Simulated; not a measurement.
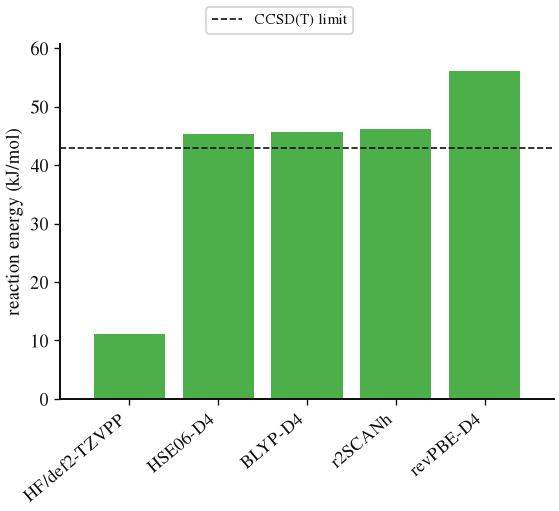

Electronic reaction energy of CH₄BBrOS (COB(S)Br) + H₂ ([H][H]) → CH₄BBrO (COBBr) + H₂S (S) (SMILES in brackets) at several levels (functionals in def2-TZVPP unless a basis is named), isolated molecules at PBE0-D4 triple-zeta geometries, minima by their frequencies, no zero-point or thermal terms. The line is frozen-core CCSD(T) at the basis limit (MP2 extrapolated from triple and quadruple zeta, plus CCSD(T) less MP2 in a smaller set). No dispersion term is added to r2SCANh.

Which level comes closest to the line (CCSD(T) limit), and which misses most?

Answer. Closest HSE06-D4 (45.4 kJ/mol), against 43.0 kJ/mol; farthest HF/def2-TZVPP (11.1 kJ/mol).

What do zero-point energy and temperature add?

Answer. Zero-point change 9.7 kJ/mol; at 298.15 K and 1 bar the CCSD(T) limit plus thermal terms gives an enthalpy of reaction of 50.2 and a free energy of 39.3 kJ/mol (harmonic PBE0-D4 modes, ideal gas).

Note: no scalar relativity up to krypton; outer-core shells are correlated without core-valence functions, which makes the correlated values less sure; one conformer of each flexible molecule.
